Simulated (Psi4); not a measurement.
# C2H3AlF2 (SMILES C=[CH][Al]([F])[F]) at wB97X-V/def2-SVP

Aim: the energy change on altering one bond length of C2H3AlF2 at wB97X-V/def2-SVP, from 2 runs. 

Program for the calculation: Psi4 1.11.

**1. Starting point**

C2H3AlF2: 8 atoms, total charge 0, spin state singlet. SMILES: `C=[CH][Al]([F])[F]`. The coordinates come from a PBE0-D4/def2-TZVP relaxation.

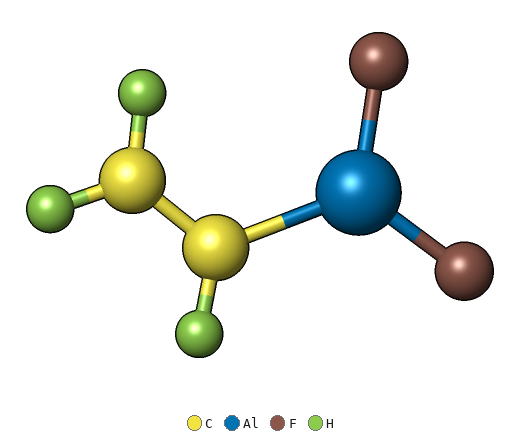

Viewed from a chosen angle; carbon yellow, aluminium blue, fluorine brown, hydrogen green.

**2. A single-point energy at wB97X-V/def2-SVP**

Contents of c2h3alf2.in:

```
memory 2200 mb

molecule {
  0 1
  C      0.84149504     0.00245664     2.50161944
  C     -0.43123550    -1.07601006     0.60962565
  Al    -0.53025715     0.47507715    -2.66054541
  F     -2.06074634    -0.75948093    -5.06030862
  F      0.96300443     3.15546468    -3.13751228
  H      1.85438825     1.77388591     2.26464779
  H      0.93465854    -0.82921182     4.37962927
  H     -1.39726350    -2.85008494     0.99796437
  units bohr
  symmetry c1
  no_reorient
  no_com
}

set basis def2-SVP
set puream true
set e_convergence 1e-09
set d_convergence 1e-08
set scf_type pk
set dft_radial_points 99
set dft_spherical_points 590

energy("wb97x-v")
print_variables()
```

Command:

```bash
$ psi4 c2h3alf2.in c2h3alf2.out -n 1
```

c2h3alf2.out, cut to the lines that bear on the results:

```text
[...]
  Running in c1 symmetry.
[...]
  Nuclear repulsion =  202.225490676850569
[...]
  Multiplicity = 1
[...]
  Nalpha       = 23
  Nbeta        = 23
[...]
    Number of basis functions: 89
[...]
   @RKS iter   1:  -519.62846770687713   -1.06283e+00   7.85528e-03 DIIS/ADIIS
[...]
   @RKS iter  12:  -519.83519216480431   -2.16005e-12   2.13984e-09 DIIS
[...]
    Orbital Energies [Eh]
    ---------------------
    Doubly Occupied:
       1A    -56.085750     2A    -24.725984     3A    -24.725927
       4A    -10.310109     5A    -10.285104     6A     -4.275872
       7A     -2.827279     8A     -2.822397     9A     -2.819170
      10A     -1.251409    11A     -1.242252    12A     -0.896758
      13A     -0.694482    14A     -0.597253    15A     -0.574984
      16A     -0.546098    17A     -0.534671    18A     -0.525664
      19A     -0.512979    20A     -0.507807    21A     -0.498621
      22A     -0.418782    23A     -0.398397
[...]
  @RKS Final Energy:  -519.83519216480431
   => Energetics <=
    Nuclear Repulsion Energy =            202.2254906768505691
    One-Electron Energy =               -1122.8676625192833853
    Two-Electron Energy =                 437.8820450095373644
    DFT Exchange-Correlation Energy =     -37.2652796212116968
    Empirical Dispersion Energy =           0.0000000000000000
    VV10 Nonlocal Energy =                  0.1902142893028789
    Total Energy =                       -519.8351921648043117
[...]
 Multipole Moments:
 ------------------------------------------------------------------------------------
     Multipole            Electronic (a.u.)      Nuclear  (a.u.)        Total (a.u.)
 ------------------------------------------------------------------------------------
 L = 1.  Multiply by 2.5417464519 to convert [e a0] to [Debye]
 Dipole X            :         12.9985045          -12.9196796            0.0788249
 Dipole Y            :        -19.6921590           19.3931253           -0.2990336
 Dipole Z            :         82.8735702          -82.0577665            0.8158037
 Magnitude           :                                                    0.8724507
[...]
```

Run time: 2.8 min. Hardware: 1 thread of AMD EPYC 7R43 (Zen 3), shared host; peak memory 1.3 GiB.

**3. The distorted shape**

Contents of calc.inp:

```
memory 2200 MB

molecule {
  C      0.33506545    -0.88322964     2.62010149
  C     -0.93766510    -1.96169634     0.72810770
  Al    -1.03668674    -0.41060914    -2.54206336
  F     -2.56717593    -1.64516722    -4.94182657
  F      0.45657484     2.26977839    -3.01903024
  H      1.85438825     1.77388591     2.26464779
  H      0.42822895    -1.71489811     4.49811131
  H     -1.90369309    -3.73577123     1.11644641
  units bohr
  symmetry c1
  no_reorient
  no_com
}

set globals {
  basis def2-SVP
  puream true
  e_convergence 1e-09
  d_convergence 1e-08
  scf_type pk
  dft_radial_points 99
  dft_spherical_points 590
}

energy('wb97x-v')
print_variables()
```

Command:

```bash
$ psi4 calc.inp calc.out -n 1
```

calc.out, cut to the lines that bear on the results:

```text
[...]
  Running in c1 symmetry.
[...]
  Nuclear repulsion =  200.738402436213477
[...]
  Multiplicity = 1
[...]
  Nalpha       = 23
  Nbeta        = 23
[...]
    Number of basis functions: 89
[...]
   @RKS iter   1:  -519.53118620310772   -1.17087e+00   8.04412e-03 ADIIS/DIIS
[...]
   @RKS iter  12:  -519.75817401359518   -5.68434e-13   6.73800e-09 DIIS
[...]
    Orbital Energies [Eh]
    ---------------------
    Doubly Occupied:
       1A    -56.089484     2A    -24.727899     3A    -24.725484
       4A    -10.349938     5A    -10.291033     6A     -4.279205
       7A     -2.830646     8A     -2.825663     9A     -2.822626
      10A     -1.252270    11A     -1.242759    12A     -0.894217
      13A     -0.675726    14A     -0.589762    15A     -0.576857
      16A     -0.545094    17A     -0.532308    18A     -0.526393
      19A     -0.508335    20A     -0.499533    21A     -0.478193
      22A     -0.403178    23A     -0.400804
[...]
  @RKS Final Energy:  -519.75817401359518
   => Energetics <=
    Nuclear Repulsion Energy =            200.7384024362134767
    One-Electron Energy =               -1119.8255683294987648
    Two-Electron Energy =                 436.3009819255466937
    DFT Exchange-Correlation Energy =     -37.1619340918577947
    Empirical Dispersion Energy =           0.0000000000000000
    VV10 Nonlocal Energy =                  0.1899440460011764
    Total Energy =                       -519.7581740135951804
[...]
 Multipole Moments:
 ------------------------------------------------------------------------------------
     Multipole            Electronic (a.u.)      Nuclear  (a.u.)        Total (a.u.)
 ------------------------------------------------------------------------------------
 L = 1.  Multiply by 2.5417464519 to convert [e a0] to [Debye]
 Dipole X            :         35.6941765          -35.7090112           -0.0148348
 Dipole Y            :         20.0315348          -20.4627576           -0.4312228
 Dipole Z            :         77.5035064          -76.7260743            0.7774321
 Magnitude           :                                                    0.8891422
[...]
```

It took 2.7 min on 1 thread of AMD EPYC 7R43 (Zen 3), shared host; peak memory 1.2 GiB.

**4. Summary of results**

At wB97X-V/def2-SVP:

| quantity | value |
| --- | --- |
| first shape: total energy | -519.83519 Eh |
| first shape: dipole moment | 2.22 D |
| first shape: HOMO energy | -10.84 eV |
| first shape: LUMO energy | 0.99 eV |
| first shape: HOMO–LUMO gap | 11.83 eV |
| distorted shape: total energy | -519.75817 Eh |
| distorted shape: dipole moment | 2.26 D |
| distorted shape: HOMO energy | -10.91 eV |
| distorted shape: LUMO energy | 0.96 eV |
| distorted shape: HOMO–LUMO gap | 11.86 eV |
| energy change with the C1–H6 bond stretched from 1.087 to 1.631 Å | 2.096 eV |

**Reading.** With the C1–H6 bond stretched from 1.087 to 1.631 Å the energy rises by 2.10 eV (48 kcal/mol). The first shape isn't relaxed at this level, so the change isn't measured from a minimum. With no_com the log's rotational constants are taken about the origin, not the centre of mass, so they aren't the molecule's.
